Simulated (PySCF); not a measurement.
# C5H3F3S: runs on many settings, part 2 of 2

PySCF 2.14.0. Atoms count from 0. Earlier steps stand in the parts before.

### Step 6. Indirect couplings: PBE0/def2-SVPD

The job: settings as JSON, then the geometry in Å.

```
{"job": {"kind": "j", "xc": "PBE0", "basis": "def2-SVPD", "scf": {"guess": "atom"}, "grid": 1}, "charge": 0, "multiplicity": 1}
C      3.319112     0.914573     0.807903
C      2.412415     0.346329     0.261388
C      1.363669    -0.331596    -0.385153
C      0.093048     0.051073    -0.264792
S     -1.217376    -0.769731    -1.115168
C     -2.601383    -0.038346    -0.175227
F     -2.537227    -0.341515     1.123037
F     -2.614305     1.294344    -0.257808
F     -3.759198    -0.485771    -0.641661
H      4.112143     1.408363     1.285172
H      1.637184    -1.182013    -0.994599
H     -0.206883     0.898325     0.330881
```

Level: PBE0/def2-SVPD indirect spin-spin coupling, non-relativistic, gas phase.

The log of the run:

```text
final grid: 55536 points
cycle   1  E = -888.5507698428  dE =  2.424e+00  |g| = 1.111e+00  |ddm| = 1.389e+01
cycle   2  E = -888.2745292076  dE =  2.762e-01  |g| = 1.559e+00  |ddm| = 5.675e+00
cycle   3  E = -888.8369855509  dE = -5.625e-01  |g| = 2.241e-01  |ddm| = 3.141e+00
cycle   4  E = -888.8448058661  dE = -7.820e-03  |g| = 1.408e-01  |ddm| = 6.977e-01
cycle   5  E = -888.8492054297  dE = -4.400e-03  |g| = 4.970e-02  |ddm| = 2.351e-01
cycle   6  E = -888.8497913232  dE = -5.859e-04  |g| = 1.258e-02  |ddm| = 8.630e-02
cycle   7  E = -888.8498318426  dE = -4.052e-05  |g| = 2.908e-03  |ddm| = 2.699e-02
cycle   8  E = -888.8498340115  dE = -2.169e-06  |g| = 1.062e-03  |ddm| = 9.310e-03
cycle   9  E = -888.8498343328  dE = -3.213e-07  |g| = 2.551e-04  |ddm| = 2.765e-03
cycle  10  E = -888.8498343493  dE = -1.653e-08  |g| = 9.485e-05  |ddm| = 8.111e-04
cycle  11  E = -888.8498343513  dE = -1.930e-09  |g| = 2.449e-05  |ddm| = 2.032e-04
cycle  12  E = -888.8498343514  dE = -8.640e-11  |g| = 1.390e-05  |ddm| = 5.770e-05
converged SCF energy = -888.8498343514

Indirect spin-spin couplings (Hz)
  i      j    bonds     total        FC       PSO       DSO        SD
  0 C    6 F    6      0.522     0.690    -0.046    -0.069    -0.052
  0 C    8 F    6      0.713     0.532     0.272    -0.173     0.082
  0 C    9 H    1    326.454   327.914    -1.953     0.493         -
  0 C   10 H    3     10.210     9.926     0.742    -0.458         -
  0 C   11 H    4     -3.648    -3.419    -0.151    -0.078         -
  1 C    6 F    5     -1.079    -1.100     0.021    -0.026     0.026
  1 C    7 F    5      0.278     0.280     0.020    -0.038     0.016
  1 C    8 F    5      4.218     4.369     0.091    -0.185    -0.057
  1 C    9 H    2     45.614    41.907     4.907    -1.200         -
  1 C   10 H    2    -10.641   -10.199    -0.227    -0.215         -
  1 C   11 H    3     12.365    12.222    -0.028     0.171         -
  2 C    6 F    4      0.679     0.993    -0.069    -0.097    -0.147
  2 C    7 F    4      0.476     0.642     0.113    -0.151    -0.128
  2 C    8 F    4      7.188     6.086     0.984    -0.284     0.403
  2 C    9 H    3      8.519     8.740     0.260    -0.481         -
  2 C   10 H    1    206.669   205.355     0.340     0.974         -
  2 C   11 H    2     -9.608    -8.241    -1.048    -0.319         -
  3 C    6 F    3      3.993     4.283    -0.622     0.202     0.130
  3 C    7 F    3     10.600    11.209    -0.849     0.202     0.038
  3 C    8 F    3     10.433    10.704     0.159    -0.334    -0.095
  3 C    9 H    4     -8.253    -7.836    -0.166    -0.251         -
  3 C   10 H    2    -16.104   -14.648    -1.137    -0.320         -
  3 C   11 H    1    228.255   227.572    -0.491     1.174         -
  4 S    6 F    2      4.373     5.130    -4.889     0.002     4.130
  4 S    7 F    2      3.858     4.720    -4.951     0.001     4.088
  4 S    8 F    2     28.477    33.820    -6.624     0.009     1.272
  4 S   10 H    3      1.832     1.903    -0.105     0.034         -
  4 S   11 H    2     -0.064     0.260    -0.295    -0.030         -
  5 C    6 F    1   -464.000  -436.830   -32.841     1.585     4.086
  5 C    7 F    1   -460.824  -434.209   -32.366     1.586     4.165
  5 C    8 F    1   -435.804  -409.069   -32.469     1.560     4.175
  5 C   10 H    4     -0.441    -0.337     0.079    -0.183         -
  5 C   11 H    3      7.447     7.265    -0.381     0.563         -
  6 F    7 F    2    303.533   333.156   -63.851    -0.042    34.269
  6 F    8 F    2    295.633   290.396   -30.708    -0.160    36.106
  6 F    9 H    7     -0.418    -0.280     0.171    -0.324     0.015
  6 F   10 H    5     -0.447    -0.125     0.331    -0.671     0.018
  6 F   11 H    4      1.721     1.361    -0.660     1.262    -0.241
  7 F    8 F    2    308.522   300.877   -28.504    -0.154    36.303
  7 F    9 H    7     -0.191    -0.049     0.175    -0.321     0.003
  7 F   10 H    5      0.658     1.166     0.451    -0.933    -0.025
  7 F   11 H    4      2.061     1.605    -1.336     1.955    -0.162
  8 F    9 H    7     -0.157     0.014     0.433    -0.612     0.008
  8 F   10 H    5      0.912     1.106     0.598    -0.942     0.150
  8 F   11 H    4     -2.735    -1.526     0.056    -1.282     0.017
  9 H   10 H    4     -4.038    -3.667     1.194    -1.566         -
  9 H   11 H    5      1.210     1.448     0.333    -0.571         -
 10 H   11 H    3     12.830    14.019     1.693    -2.882         -
```

It took 42 s on 1 thread of Arm Neoverse V1, shared host; peak memory 0.95 GiB.

The basis is not made for couplings: without tight functions at the nuclei these values are rough.

Beyond four bonds or across contacts, the largest of 1 Hz or more: C1–F8 4.2 Hz, H9–H11 1.2 Hz, C1–F6 -1.1 Hz.

Couplings of 1 Hz or more over one to four bonds, nine at most for each number, with means over like pairs (isotopes 13C, 19F, 1H, 33S):

| pair | bonds | J (Hz) | Fermi contact (Hz) | dihedral (°) |
| --- | --- | --- | --- | --- |
| C5–F6 | 1 | -453.5 | -426.7 | – |
| C0–H9 | 1 | 326.5 | 327.9 | – |
| C3–H11 | 1 | 228.3 | 227.6 | – |
| C2–H10 | 1 | 206.7 | 205.4 | – |
| F6–F7 | 2 | 302.6 | 308.1 | – |
| C1–H9 | 2 | 45.6 | 41.9 | – |
| C3–H10 | 2 | -16.1 | -14.6 | – |
| S4–F6 | 2 | 12.2 | 14.6 | – |
| C1–H10 | 2 | -10.6 | -10.2 | – |
| C2–H11 | 2 | -9.6 | -8.2 | – |
| H10–H11 | 3 | 12.8 | 14.0 | -180 |
| C1–H11 | 3 | 12.4 | 12.2 | 0 |
| C0–H10 | 3 | 10.2 | 9.9 | – |
| C2–H9 | 3 | 8.5 | 8.7 | – |
| C3–F6 | 3 | 8.3 | 8.7 | – |
| C5–H11 | 3 | 7.4 | 7.3 | -16 |
| S4–H10 | 3 | 1.8 | 1.9 | -2 |
| C3–H9 | 4 | -8.3 | -7.8 | – |
| H9–H10 | 4 | -4.0 | -3.7 | – |
| C0–H11 | 4 | -3.6 | -3.4 | – |
| C2–F6 | 4 | 2.8 | 2.6 | – |

Means hide unlike values in this fixed geometry: S4–F6 from 3.9 to 28.5 Hz; C3–F6 from 4.0 to 10.6 Hz; C2–F6 from 0.5 to 7.2 Hz. They hold only if the pairs exchange fast.

The spin-dipole term was solved for some atoms only; pairs without it lack that part.

The response was solved for the nuclei of F, H alone, so couplings that need other nuclei can be missing.

Quadrupole couplings from the field gradients of the same density:

| atom | isotope | eQq/h (MHz) | η |
| --- | --- | --- | --- |
| S4 | 33S | 40.3 | 0.73 |

Joined with the shifts from before (PBE0/pcSseg-1, scaled to CDCl3), the couplings predict the line list below for 400 MHz.

1H NMR δ 6.69 (dd, J = 12.8, 1.2 Hz, 1H), 5.53 (dd, J = 12.8, 4.0 Hz, 1H), 2.88 (dd, J = 4.0, 1.2 Hz, 1H).

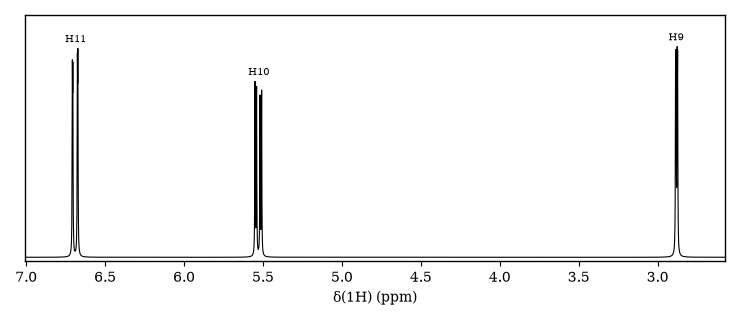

Simulated proton spectrum at 400 MHz, by exact diagonalisation of each spin system; lines 1.2 Hz wide, exchangeable protons uncoupled.

### Step 7. Run by run: NMR shifts

Shifts (ppm) of some atoms, chosen among heavy atoms and hydrogens apart, with basis size and wall time:

| run | C3 | C5 | C2 | C0 | C1 | H11 | H10 | functions | time |
| --- | --- | --- | --- | --- | --- | --- | --- | --- | --- |
| PBE0/pcSseg-1 | 145.0 | 141.9 | 114.9 | 92.1 | 84.2 | 6.98 | 5.75 | 175 | 27 s |
| WP04/pcSseg-1 | 145.8 | 149.0 | 113.6 | 86.2 | 78.1 | 6.75 | 5.43 | 175 | 20 s |

### Step 8. Results

The summary covers parts 1 to 2.

| quantity | value |
| --- | --- |
| 13C shifts against TMS (PBE0/pcSseg-1) | 145.0, 141.9, 114.9, 92.1, 84.2 ppm |
| 1H shifts against TMS (PBE0/pcSseg-1) | 6.98, 5.75, 2.95 ppm |
| 33S shifts against CS2 (PBE0/pcSseg-1) | 186 ppm |
| 19F shifts against CFCl3 (PBE0/pcSseg-1, means over atoms taken as alike) | -54.5 ppm |
| potential on the surface of density 0.002 e/bohr³, 1st and 99th percentile | -0.60 V and 1.54 V |
| lowest singlet (PBE0/def2-SVPD) | 4.85 eV (256 nm), f = 0.116 |
| brightest single state of those computed | state 2, 5.06 eV, f = 0.367 |
| lowest triplet | 3.08 eV |
| largest coupling of the table (PBE0/def2-SVPD) | 1J(C,F) C5–F6, -453.5 Hz (mean over like pairs) |
| range of the shift of C5 | 141.9 to 149.0 ppm |
| property runs in this session | 5, of which 1 failed and 0 gave unsound results |

**Reading.** Single values in the summary come from the first sound run of each kind (PBE0/pcSseg-1; PBE0/def2-SVPD; PBE0/def2-SVPD), which need not be the best level. At PBE0/pcSseg-1: The largest span, 467 ppm, is at S4, where the paramagnetic term is -737 ppm. At PBE0/pcSseg-1, counted by nearest atom on the grid, the HOMO lies on S4 30 %; C0 21 %, the LUMO on C3 30 %; C2 20 %. The lowest singlet, at 4.85 eV, is HOMO→LUMO+1 0.66, HOMO→LUMO 0.30 and is bright; of the 6 states computed, the strongest absorption comes from state 2 at 5.06 eV. The lowest triplet lies 1.77 eV below the lowest singlet (triplets in Tamm-Dancoff, singlets in full TDDFT). In the run at PBE0/def2-SVPD, the largest coupling of the table is C5–F6 (mean over like pairs), -453.5 Hz, of which the Fermi-contact term gives -426.7 Hz. Couplings across rotatable bonds belong to this one conformer; where others are populated, the observed values are averages. Density functionals describe couplings to fluorine poorly, F–F couplings above all, so those rows are rough. Among the atoms with a shift in every run: In ppm, C5 moves most: its shift spreads over 7.1 ppm, from 141.9 (PBE0/pcSseg-1) to 149.0 (WP04/pcSseg-1). Couplings from bases without tight functions are rough.
